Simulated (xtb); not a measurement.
# Frequency calculation of CH₅AlFNO (part 1 of 2)

- system: CH₅AlFNO
- method: GFN1-xTB (xtb 6.7.1)

The geometry was optimised with GFN1-xTB.

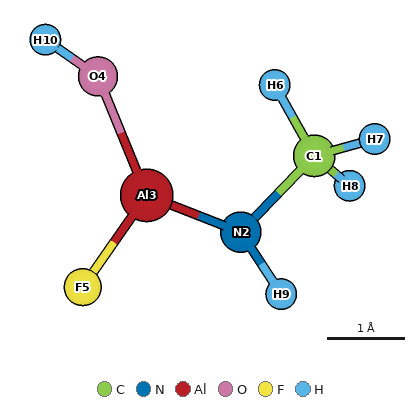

*The structure as given in the input (ball-and-stick view, seen at a tilt; atoms are numbered from 1 in the order of the input). Sticks mark near contacts.*

Bond lengths as drawn: Al–F 1.66 Å, Al–N 1.81 Å, Al–O 1.69 Å, C–H 1.09 to 1.10 Å, C–N 1.48 Å, H–N 1.02 Å and H–O 0.95 Å.

## The input (input.xyz)
```
10

C      0.77402    -0.26868    -0.19916
N     -0.53615    -0.79491    -0.62718
Al    -2.04775    -0.01464    -0.02269
O     -2.11572     1.63583     0.31730
F     -3.48307    -0.82100    -0.24241
H      0.78563     0.82110    -0.28199
H      1.02791    -0.54870     0.82984
H      1.53878    -0.67481    -0.86735
H     -0.54205    -1.79746    -0.44398
H     -2.76561     2.29631     0.54767
```

## File xcontrol
```
$chrg 0
$spin 0
$end
```

Machine: 1 thread of Arm Neoverse V1, 24 GiB of memory available, shared host.

Launch command:
```bash
xtb input.xyz -I xcontrol --gfn 1 --hess --cma --wbo -P 1 | tee xtb.out
```

## Output
```
* xtb version 6.7.1
   ID    Z sym.   atoms
    1    6 C      1
    2    7 N      2
    3   13 Al     3
    4    8 O      4
    5    9 F      5
    6    1 H      6-10

           -------------------------------------------------
          |                Calculation Setup                |
           -------------------------------------------------

          program call               : xtb input.xyz -I xcontrol --gfn 1 --hess --cma --wbo -P 1
          coordinate file            : input.xyz
          omp threads                :                     1

           -------------------------------------------------
          |                 G F N 1 - x T B                 |
           -------------------------------------------------

      * Hamiltonian:
        H0-scaling (s, p, d)           1.850000    2.250000    2.000000
        zeta-weighting                 0.000000
      * Dispersion:
        s8                             2.400000
        a1                             0.630000
        a2                             5.000000
        s9                             0.000000
      * Repulsion:
        kExp                           1.500000
        rExp                           1.000000
      * Coulomb:
        alpha                          2.000000
        third order                    atomic
        anisotropic                    false
      * Halogen bond correction:
        rad-scale                      1.300000
        damping                        0.440000

          ...................................................
          :                      SETUP                      :
          :.................................................:
          :  # basis functions                  36          :
          :  # atomic orbitals                  35          :
          :  # shells                           21          :
          :  # electrons                        30          :
          :  # halogen bonds                     0          :
          :  max. iterations                   250          :
          :  Hamiltonian                  GFN1-xTB          :
          :  restarted?                      false          :
          :  GBSA solvation                  false          :
          :  PC potential                    false          :
          :  electronic temp.          300.0000000     K    :
          :  accuracy                    1.0000000          :
          :  -> integral cutoff          0.2500000E+02      :
          :  -> integral neglect         0.1000000E-07      :
          :  -> SCF convergence          0.1000000E-05 Eh   :
          :  -> wf. convergence          0.2000000E-04 e    :
          :  Broyden damping             0.4000000          :
          :  net charge                          0          :
          :  unpaired electrons                  0          :
          ...................................................

 iter      E             dE          RMSdq      gap      omega  full diag
   1    -19.3629738 -0.193630E+02  0.652E+00    3.22       0.0  T
   2    -19.3778381 -0.148644E-01  0.422E+00    3.89       1.0  T
   3    -19.3623454  0.154927E-01  0.116E+00    3.10       1.0  T
   4    -19.3808699 -0.185245E-01  0.216E-01    3.65       1.0  T
   5    -19.3812097 -0.339794E-03  0.270E-02    3.59       1.2  T
   6    -19.3812162 -0.651710E-05  0.897E-03    3.59       3.5  T
   7    -19.3812166 -0.361999E-06  0.181E-03    3.59      17.5  T
   8    -19.3812166 -0.224002E-07  0.592E-04    3.59      53.4  T
   9    -19.3812166 -0.275371E-08  0.151E-04    3.59     210.1  T
  10    -19.3812166 -0.433751E-10  0.151E-05    3.59    2096.2  T

   *** convergence criteria satisfied after 10 iterations ***

         #    Occupation            Energy/Eh            Energy/eV
      -------------------------------------------------------------
         1        2.0000           -0.7910341             -21.5251
       ...           ...                  ...                  ...
         9        2.0000           -0.5174802             -14.0814
        10        2.0000           -0.5124166             -13.9436
        11        2.0000           -0.4967656             -13.5177
        12        2.0000           -0.4924520             -13.4003
        13        2.0000           -0.4820359             -13.1169
        14        2.0000           -0.4663392             -12.6897
        15        2.0000           -0.4037554             -10.9867 (HOMO)
        16                         -0.2717390              -7.3944 (LUMO)
        17                         -0.1437936              -3.9128
        18                         -0.1174054              -3.1948
        19                         -0.1087489              -2.9592
        20                         -0.0878620              -2.3908
       ...                                ...                  ...
        35                          1.0517274              28.6190
      -------------------------------------------------------------
                  HL-Gap            0.1320163 Eh            3.5923 eV
             Fermi-level           -0.3377472 Eh           -9.1906 eV

 SCC (total)                   0 d,  0 h,  0 min,  0.007 sec
 SCC setup                      ...        0 min,  0.000 sec (  0.965%)
 Dispersion                     ...        0 min,  0.000 sec (  0.411%)
 classical contributions        ...        0 min,  0.000 sec (  0.110%)
 integral evaluation            ...        0 min,  0.002 sec ( 22.084%)
 iterations                     ...        0 min,  0.002 sec ( 35.212%)
 molecular gradient             ...        0 min,  0.003 sec ( 39.176%)
 printout                       ...        0 min,  0.000 sec (  1.841%)

         :::::::::::::::::::::::::::::::::::::::::::::::::::::
         ::                     SUMMARY                     ::
         :::::::::::::::::::::::::::::::::::::::::::::::::::::
         :: total energy             -19.262821398033 Eh    ::
         :: gradient norm              0.000120142231 Eh/a0 ::
         :: HOMO-LUMO gap              3.592347137288 eV    ::
         ::.................................................::
         :: SCC energy               -19.381216593537 Eh    ::
         :: -> electrostatic           0.090400472677 Eh    ::
         :: repulsion energy           0.120927366802 Eh    ::
         :: dispersion energy         -0.002532171298 Eh    ::
         :: halogen bond corr.         0.000000000000 Eh    ::
         :: add. restraining           0.000000000000 Eh    ::
         :: total charge               0.000000000000 e     ::
         :::::::::::::::::::::::::::::::::::::::::::::::::::::

           -------------------------------------------------
          |                Numerical Hessian                |
           -------------------------------------------------
step length          :   0.00500
SCC accuracy         :   0.30000
Hessian scale factor :   1.00000
frozen atoms in %    :   0.00000    0
RMS gradient         :   0.00012
estimated CPU  time      0.01 min

writing file <hessian>, containing the non-mass-weighted Hessian matrix in atomic units (Eₕ/Bohr²).

 projected vibrational frequencies (cm⁻¹)
eigval :       -0.00    -0.00     0.00     0.00     0.00     0.00
eigval :       68.84   104.67   125.76   183.69   192.35   259.89
eigval :      342.66   390.39   502.76   614.41   682.71   763.38
eigval :     1012.19  1050.71  1106.15  1307.46  1389.39  1461.06
eigval :     1472.41  2969.11  3010.21  3033.04  3346.61  3728.37
           -------------------------------------------------
          |                Property Printout                |
           -------------------------------------------------

    * Orbital Energies and Occupations

         #    Occupation            Energy/Eh            Energy/eV
      -------------------------------------------------------------
         1        2.0000           -0.7910341             -21.5251
       ...           ...                  ...                  ...
         3        2.0000           -0.7386999             -20.1010
         4        2.0000           -0.6295763             -17.1316
         5        2.0000           -0.5953700             -16.2008
         6        2.0000           -0.5515858             -15.0094
         7        2.0000           -0.5395462             -14.6818
         8        2.0000           -0.5274101             -14.3516
         9        2.0000           -0.5174802             -14.0814
        10        2.0000           -0.5124167             -13.9436
        11        2.0000           -0.4967656             -13.5177
        12        2.0000           -0.4924520             -13.4003
        13        2.0000           -0.4820359             -13.1169
        14        2.0000           -0.4663392             -12.6897
        15        2.0000           -0.4037553             -10.9867 (HOMO)
        16                         -0.2717390              -7.3944 (LUMO)
        17                         -0.1437936              -3.9128
        18                         -0.1174054              -3.1948
        19                         -0.1087490              -2.9592
        20                         -0.0878620              -2.3908
        21                         -0.0694674              -1.8903
        22                         -0.0191633              -0.5215
        23                          0.0032625               0.0888
        24                          0.0356024               0.9688
        25                          0.0546070               1.4859
        26                          0.0732130               1.9922
       ...                                ...                  ...
        35                          1.0517275              28.6190
      -------------------------------------------------------------
                  HL-Gap            0.1320163 Eh            3.5923 eV
             Fermi-level           -0.3377471 Eh           -9.1906 eV

  Mulliken/CM5 charges         n(s)   n(p)   n(d)
     1      0.07034 -0.01903   0.979  2.951  0.000
     2     -0.42740 -0.74663   1.496  3.932  0.000
     3      0.65702  0.67782   0.876  0.991  0.476
     4     -0.60096 -0.78359   1.640  4.961  0.000
     5     -0.35751 -0.34190   1.779  5.578  0.000
     6      0.04383  0.10647   0.956  0.000  0.000
     7      0.01972  0.07903   0.980  0.000  0.000
     8      0.02407  0.08441   0.976  0.000  0.000
     9      0.20954  0.40457   0.790  0.000  0.000
    10      0.36135  0.53884   0.639  0.000  0.000

Wiberg/Mayer (AO) data.
largest (>0.10) Wiberg bond orders for each atom

 ---------------------------------------------------------------------------
     #   Z sym  total        # sym  WBO       # sym  WBO       # sym  WBO
```
